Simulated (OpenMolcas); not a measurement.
**C2F6O (SMILES FC(F)(F)OC(F)(F)F), step by step**

Aim: a single-point energy (singlet C2F6O, HF/ANO-RCC-MB), then the excited states (singlet C2F6O, CASSCF(4,4)/ANO-RCC-VDZP), then the vertical excitations (singlet C2F6O, CASPT2(4,4)/ANO-RCC-VDZP), then the excited states (singlet C2F6O, MC-PDFT[ftBLYP](4,4)/ANO-RCC-VDZP), then the excited states (singlet C2F6O, CASSCF(4,4)/ANO-RCC-VDZP), then a calculation of the kind “spin-orbit” (singlet C2F6O, CASPT2[IPEA 0](4,4)/ANO-RCC-VDZP) of C2F6O. 

Program for the calculation: OpenMolcas 26.06.

## Step 1: The structure to begin with

C2F6O: 9 atoms, total charge 0, spin state singlet. SMILES: `FC(F)(F)OC(F)(F)F`. The shape is that of a PBE0-D4/def2-TZVP optimisation.

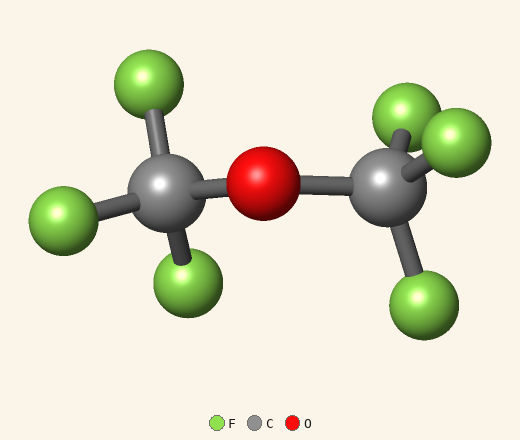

The structure, seen from a chosen angle (fluorine green, carbon grey, oxygen red).

## Step 2: The energy at HF/ANO-RCC-MB (DKH2) (run 1)

Input file input.xyz:

```xyz
9

F      2.076690    -0.384510    -0.999750
C      0.777760    -0.429490    -0.791080
F      0.159870     0.303300    -1.706270
F      0.367380    -1.682330    -0.915040
O      0.570650     0.041580     0.479900
C     -0.682950     0.436400     0.870810
F     -0.666110     0.487120     2.186080
F     -0.980110     1.637760     0.399820
F     -1.623170    -0.409820     0.475530
```

Input file step1.input:

```
>>> EXPORT MOLCAS_PRINT=2

&GATEWAY
  COORD
  input.xyz
  BASIS
  ANO-RCC-MB
  GROUP
  NoSym

&SEWARD

&SCF
  PRORBITALS
  0

&LOCALISATION
  OCCUPIED
  FREEZE
  PIPEK-MEZEY

&LOCALISATION
  FILEORB
  $Project.LocOrb
  VIRTUAL
  PIPEK-MEZEY
```

Run with:

```console
$ export MOLCAS_MEM=1860
$ pymolcas step1.input > step1.log
```

Standard output:

```text
--- Start Module: gateway ---
[...]
--- Stop Module: gateway /rc=_RC_ALL_IS_WELL_ ---
[...]
      Basis functions           45
[...]
       Convergence after   9 Iterations
[...]
::    Total SCF energy                               -747.3607674548
[...]
      Total spin, S                                     0.0000000000
[...]
      Total electronic charge=   74.000000
      Total            charge=   -0.000000
[...]
      Dipole Moment (debye):
      Origin of the operator (angstrom)=   -0.0154   -0.0011   -0.0130
                   X= -8.3864E-02               Y= -6.1269E-03               Z= -7.0530E-02           Total=  1.0975E-01
      Quadrupole Moment (debye*angstrom):
[...]
--- Start Module: localisation ---
[...]
--- Stop Module: localisation /rc=_RC_ALL_IS_WELL_ ---
--- Start Module: localisation ---
[...]
--- Stop Module: localisation /rc=_RC_ALL_IS_WELL_ ---
[...]
```

It took 13 s on 1 thread of Intel Xeon Platinum 8259CL at 2.50GHz (Skylake/Cascade Lake), shared host; peak memory 0.41 GiB.

## Step 3: The excited states at CASSCF(4,4)/ANO-RCC-VDZP (DKH2, RICD fitting, 3 states averaged) (run 2)

input.xyz is that of step 2.

Input file step2.inp:

```
&GATEWAY
COORD=input.xyz
BASIS=ANO-RCC-MB
GROUP=NoSym
&SEWARD
&RASSCF
FILEORB=$CurrDir/step1.LocOrb
ALTER=4
1 19 36
1 27 37
1 38 41
1 39 44
SPIN=1
NACTEL=4 0 0
INACTIVE=35
RAS2=4
CIROOT=3 3 1
ORBLISTING=Nothing
>>> COPY $Project.RunFile RUNFIL1
>>> COPY $Project.RasOrb INPORB
&GATEWAY
COORD=input.xyz
BASIS=ANO-RCC-VDZP
GROUP=NoSym
RICD
&SEWARD
>>> COPY $Project.RunFile RUNFIL2
&EXPBAS
&RASSCF
FILEORB=$Project.ExpOrb
SPIN=1
NACTEL=4 0 0
INACTIVE=35
RAS2=4
CIROOT=3 3 1
ORBLISTING=Nothing
ORBAPPEAR=Compact
```

Run with:

```console
$ export MOLCAS_MEM=1860
$ pymolcas step2.inp > step2.log
```

Standard output (excerpt; [...] marks lines left out):

```text
--- Start Module: gateway ---
[...]
--- Stop Module: gateway /rc=_RC_ALL_IS_WELL_ ---
[...]
      Basis functions           45
[...]
      Number of active orbitals                  4
[...]
      Spin quantum number                      0.0
[...]
      Active orbitals                            4
[...]
      Number of CSFs                            20
[...]
      Number of root(s) required                 3
[...]
      Convergence after 41 iterations
[...]
      printout of CI-coefficients larger than  0.05 for root  1
      energy=    -747.372685
      conf/sym  1111     Coeff  Weight
             1  2200   0.97755 0.95560
             4  u2d0  -0.18875 0.03563
            12  0220  -0.08864 0.00786
[...]
      Natural orbitals and occupation numbers for root  1
      sym 1:   1.977675   1.999201   0.022880   0.000243
      Natural orbitals and occupation numbers for root  2
      sym 1:   1.999635   1.003016   0.996793   0.000556
      Natural orbitals and occupation numbers for root  3
      sym 1:   1.988878   1.024644   0.011165   0.975314
      ************************************************************************************************************************
      *                                                    Final results                                                     *
[...]
::    RASSCF root number  1 Total energy:   -747.37268454
::    RASSCF root number  2 Total energy:   -746.86119008
::    RASSCF root number  3 Total energy:   -746.75713667
[...]
      Basis functions          126
[...]
      Convergence after 37 iterations
[...]
      Natural orbitals and occupation numbers for root  1
      sym 1:   1.981422   1.999477   0.018911   0.000189
      Natural orbitals and occupation numbers for root  2
      sym 1:   1.999511   1.006670   0.993157   0.000663
      Natural orbitals and occupation numbers for root  3
      sym 1:   1.991083   1.015426   0.008920   0.984571
      ************************************************************************************************************************
      *                                                    Final results                                                     *
[...]
::    RASSCF root number  1 Total energy:   -748.13449999
::    RASSCF root number  2 Total energy:   -747.58080268
::    RASSCF root number  3 Total energy:   -747.53078278
[...]
      Total electronic charge=   74.000000
      Total            charge=   -0.000000
[...]
```

It took 77 s on 1 thread of Intel Xeon Platinum 8259CL at 2.50GHz (Skylake/Cascade Lake), shared host; peak memory 0.41 GiB.

The roots found:

```tsv
excited state	energy (eV)
1	15.067
2	16.428
```

## Step 4: The vertical excitations at CASPT2(4,4)/ANO-RCC-VDZP (DKH2, RICD fitting, ipea shift 0.25 Eh, pt2 variant RMS, 3 states averaged) (run 3)

input.xyz is that of step 3.

Input file step3.inp:

```
* C2F6O CASPT2
>>> EXPORT MOLCAS_PRINT=2

&GATEWAY
 COORD
 input.xyz
 BASIS
 ANO-RCC-VDZP
 GROUP
 NoSym
 RICD

&SEWARD

&RASSCF
 FILEORB
 $CurrDir/step2.RasOrb
 SPIN
 1
 NACTEL
 4 0 0
 INACTIVE
 35
 RAS2
 4
 CIROOT
 3 3 1
 ORBLISTING
 Nothing
 ORBAPPEAR
 Compact

&CASPT2
 RMULTISTATE
 all
 IPEA
 0.25
 PROPERTIES
```

Run with:

```console
$ export MOLCAS_MEM=1860
$ pymolcas step3.inp > step3.log
```

Standard output:

```text
--- Start Module: gateway ---
[...]
--- Stop Module: gateway /rc=_RC_ALL_IS_WELL_ ---
[...]
      Basis functions          126
[...]
--- Start Module: rasscf ---
[...]
      Number of active orbitals                  4
[...]
      Spin quantum number                      0.0
[...]
      Active orbitals                            4
[...]
      Number of CSFs                            20
[...]
      Number of root(s) required                 3
[...]
      Convergence after  4 iterations
[...]
      printout of CI-coefficients larger than  0.05 for root  1
      energy=    -748.134500
      conf/sym  1111     Coeff  Weight
             1  2200   0.98124 0.96283
             4  u2d0  -0.17292 0.02990
            12  0220  -0.08192 0.00671
[...]
      Natural orbitals and occupation numbers for root  1
      sym 1:   1.981423   1.999477   0.018911   0.000189
      Natural orbitals and occupation numbers for root  2
      sym 1:   1.999511   1.006670   0.993157   0.000663
      Natural orbitals and occupation numbers for root  3
      sym 1:   1.991083   1.015426   0.008920   0.984571
      ************************************************************************************************************************
      *                                                    Final results                                                     *
[...]
::    RASSCF root number  1 Total energy:   -748.13450004
::    RASSCF root number  2 Total energy:   -747.58080282
::    RASSCF root number  3 Total energy:   -747.53078260
[...]
--- Stop Module: rasscf /rc=_RC_ALL_IS_WELL_ ---
[...]
--- Start Module: caspt2 ---
[...]
      Reference weight:           0.68209
[...]
      Total electronic charge=   74.000000
      Total            charge=   -0.000000
[...]
      Dipole Moment (debye):
      Origin of the operator (angstrom)=   -0.0154   -0.0011   -0.0130
                   X= -2.4092E+00               Y=  1.7070E+00               Z= -2.0786E+00           Total=  3.6109E+00
      Quadrupole Moment (debye*angstrom):
[...]
::    RMS-CASPT2 Root  1     Total energy:   -749.70029933
::    RMS-CASPT2 Root  2     Total energy:   -749.14761378
::    RMS-CASPT2 Root  3     Total energy:   -749.10876890
[...]
--- Stop Module: caspt2 /rc=_RC_ALL_IS_WELL_ ---
[...]
```

Run time: 86 s. Hardware: 1 thread of Intel Xeon Platinum 8259CL at 2.50GHz (Skylake/Cascade Lake), shared host; peak memory 0.18 GiB.

The roots found:

```tsv
excited state	energy (eV)
1	15.039
2	16.096
```

## Step 5: The distorted shape: the excited states at MC-PDFT[ftBLYP](4,4)/ANO-RCC-VDZP (DKH2, RICD fitting, 3 states averaged) (run 4)

Input file step4.inp:

```
&gateway
 coord
 9
 angstrom
 F        2.116258      -0.088442      -1.031579
 C        0.846406      -0.401810      -0.829135
 F        0.302178       0.334540      -1.556525
 F        0.455082      -1.574875      -1.092318
 O        0.603542       0.030305       0.472013
 C       -0.757479       0.422982       0.931709
 F       -0.697566       0.499746       2.154302
 F       -1.081803       1.511605       0.550257
 F       -1.511518      -0.350272       0.413780
 basis=ANO-RCC-VDZP
 group=NoSym
 ricd

&seward

&rasscf
 fileorb=$CurrDir/step2.RasOrb
 spin=1
 nactel=4 0 0
 inactive=35
 ras2=4
 ciroot=3 3 1
 orblisting=Nothing
 orbappear=Compact

&mcpdft
 ksdft=FT:BLYP
```

Run with:

```console
$ export MOLCAS_MEM=1860
$ pymolcas step4.inp > step4.log
```

Standard output:

```text
--- Start Module: gateway ---
[...]
--- Stop Module: gateway /rc=_RC_ALL_IS_WELL_ ---
[...]
      Basis functions          126
[...]
--- Start Module: rasscf ---
[...]
      Number of active orbitals                  4
[...]
      Spin quantum number                      0.0
[...]
      Active orbitals                            4
[...]
      Number of CSFs                            20
[...]
      Number of root(s) required                 3
[...]
      Convergence after 47 iterations
[...]
      printout of CI-coefficients larger than  0.05 for root  1
      energy=    -748.053844
      conf/sym  1111     Coeff  Weight
             1  2200  -0.98803 0.97621
             5  u20d   0.10885 0.01185
            14  0202   0.10086 0.01017
[...]
      Natural orbitals and occupation numbers for root  1
      sym 1:   1.976793   1.999055   0.001051   0.023101
      Natural orbitals and occupation numbers for root  2
      sym 1:   1.992740   0.996059   0.007111   1.004090
      Natural orbitals and occupation numbers for root  3
      sym 1:   1.981797   1.030436   0.966492   0.021275
      ************************************************************************************************************************
      *                                                    Final results                                                     *
[...]
::    RASSCF root number  1 Total energy:   -748.05384438
::    RASSCF root number  2 Total energy:   -747.63833604
::    RASSCF root number  3 Total energy:   -747.52997713
[...]
      Total electronic charge=   74.000000
      Total            charge=   -0.000000
[...]
      Dipole Moment (debye):
      Origin of the operator (angstrom)=    0.0181    0.0458   -0.0123
                   X= -1.5496E+00               Y=  7.9473E-01               Z=  1.4680E+00           Total=  2.2777E+00
      Quadrupole Moment (debye*angstrom):
[...]
--- Stop Module: rasscf /rc=_RC_ALL_IS_WELL_ ---
[...]
--- Start Module: mcpdft ---
[...]
 ###    WARNING: Deprecation warning: KSDF should be replaced                ###
 ###    with FUNC keyword                                                    ###
 ###############################################################################
[...]
::    MCPDFT root number  1 Total energy:   -751.40716859
::    MCPDFT root number  2 Total energy:   -751.01262210
::    MCPDFT root number  3 Total energy:   -750.92618555
--- Stop Module: mcpdft /rc=_RC_ALL_IS_WELL_ ---
[...]
```

Wall time 79 s (1 thread of Intel Xeon Platinum 8259CL at 2.50GHz (Skylake/Cascade Lake), shared host); peak memory 0.087 GiB.

The roots found:

```tsv
excited state	energy (eV)
1	10.736
2	13.088
```

(Part 1 of 2 ends here.)
